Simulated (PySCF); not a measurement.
# NMR shielding calculation, with input and output: C₃H₉B

The run: NMR shielding calculation of C₃H₉B (trimethylborane), SMILES CB(C)C. Method and program: GIAO wB97X-D/pcSseg-2 NMR shielding, non-relativistic, gas phase (PySCF 2.14.0).

The geometry comes from this level: PBE0-D3(BJ)/def2-SVP. Figures and captions count atoms from 1; the log counts them from 0 in places.

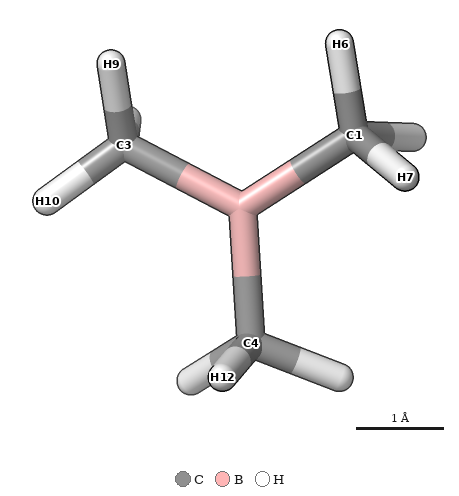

Figure 1. The input geometry (stick view, seen at a tilt; atoms are numbered from 1 in the order of the input).

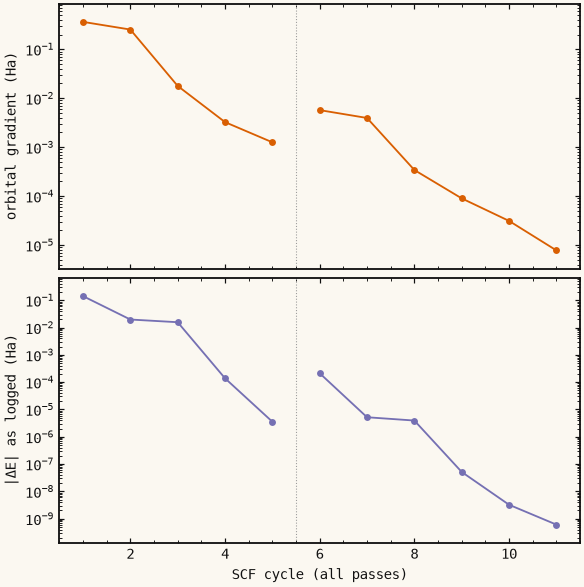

Figure 2. Convergence of the self-consistent field: orbital gradient and size of the energy change against the SCF cycle. The dotted line marks the change from a coarse to the final integration grid. The first 5 cycles use a coarse grid, the final grid takes over at cycle 6, and the field converges after 11 cycles in all.

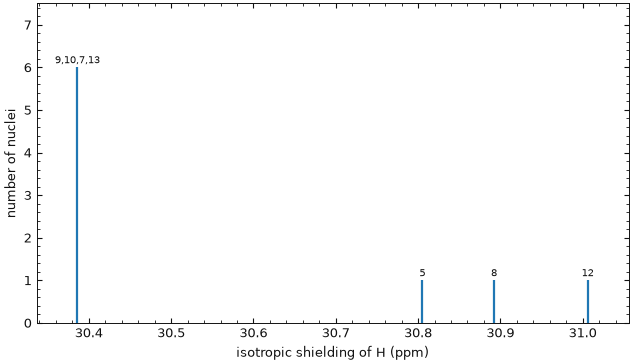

Figure 3. Isotropic shieldings of the hydrogen nuclei in this fixed geometry, labelled by atom number; shielding grows to the right, so chemical shift grows to the left. The least shielded is H9 (30.3 ppm), the most shielded H12 (31.0 ppm).

These pictures come from the run below.

The input
```
{"job": {"kind": "nmr", "xc": "wB97X-D", "basis": "pcSseg-2", "pop": false}, "charge": 0, "multiplicity": 1}
C     -0.299524     1.639593    -0.171789
B      0.137190     0.128105    -0.113973
C      1.655776    -0.270751    -0.019498
C     -0.965059    -0.995598    -0.109908
H     -0.739233     1.892662     0.811922
H      0.507491     2.359347    -0.372937
H     -1.116180     1.798286    -0.896497
H      1.905470    -0.220679     1.059801
H      2.339655     0.430499    -0.521824
H      1.877610    -1.301174    -0.337014
H     -1.966865    -0.663512     0.202277
H     -1.055873    -1.325965    -1.163925
H     -0.678180    -1.893947     0.458353
```

The first line tells a small driver script what to run in PySCF; the rest is the geometry in Å.

Run as:
```bash
OMP_NUM_THREADS=1 python <driver script> task.json out
```

The program's output
```
coarse grid: 9928 points
cycle   1  E = -144.5769053673  dE =  1.423e-01  |g| = 3.625e-01  |ddm| = 2.106e+00
cycle   2  E = -144.5966647187  dE = -1.976e-02  |g| = 2.527e-01  |ddm| = 3.953e-01
cycle   3  E = -144.6124055464  dE = -1.574e-02  |g| = 1.783e-02  |ddm| = 1.465e-01
cycle   4  E = -144.6125443277  dE = -1.388e-04  |g| = 3.255e-03  |ddm| = 3.257e-02
cycle   5  E = -144.6125478875  dE = -3.560e-06  |g| = 1.260e-03  |ddm| = 5.521e-03
final grid: 93184 points
cycle   6  E = -144.6152655007  dE = -2.124e-04  |g| = 5.720e-03  |ddm| = 4.760e-02
cycle   7  E = -144.6152706988  dE = -5.198e-06  |g| = 3.954e-03  |ddm| = 8.085e-03
cycle   8  E = -144.6152746302  dE = -3.931e-06  |g| = 3.425e-04  |ddm| = 2.561e-03
cycle   9  E = -144.6152746817  dE = -5.142e-08  |g| = 9.021e-05  |ddm| = 6.434e-04
cycle  10  E = -144.6152746849  dE = -3.235e-09  |g| = 3.127e-05  |ddm| = 1.257e-04
cycle  11  E = -144.6152746855  dE = -6.052e-10  |g| = 7.818e-06  |ddm| = 5.826e-05
converged SCF energy = -144.6152746855

GIAO shielding tensors (ppm)
atom      isotropic    diamagn.    paramagn.     s11        s22        s33       span
  0 C      169.534     244.908     -75.374    152.394    170.565    185.645     33.251
  1 B       13.688     194.246    -180.558    -41.413    -37.129    119.606    161.018
  2 C      168.356     245.060     -76.704    152.827    167.455    184.787     31.959
  3 C      169.190     245.427     -76.237    152.586    170.117    184.866     32.280
  4 H       30.805      30.216       0.589     27.257     29.378     35.782      8.525
  5 H       30.442      30.260       0.182     26.706     29.448     35.172      8.466
  6 H       30.376      30.190       0.186     26.655     29.593     34.879      8.224
  7 H       30.892      30.118       0.774     27.519     29.393     35.765      8.246
  8 H       30.330      30.165       0.165     26.528     29.361     35.101      8.573
  9 H       30.335      30.417      -0.081     26.626     29.627     34.752      8.126
 10 H       30.433      30.805      -0.372     26.709     29.638     34.950      8.241
 11 H       31.006      30.171       0.835     27.404     29.562     36.052      8.649
 12 H       30.401      30.817      -0.416     26.697     29.570     34.936      8.239
```

Summary

- outcome: converged
- total energy: −144.615275 hartree
- HOMO: −10.40 eV
- LUMO: 1.76 eV
- dipole moment: 0.07 D
- isotropic shielding, C: 168.4 to 169.5 ppm
- isotropic shielding, B: 13.7 ppm
- isotropic shielding, H: 30.3 to 31.0 ppm
- hardware: 1 CPU thread, shared host
- wall time: 33 s
- peak memory: 1.1 GiB

Hardware used: one thread of Arm Neoverse V2. The machine was shared with other jobs.
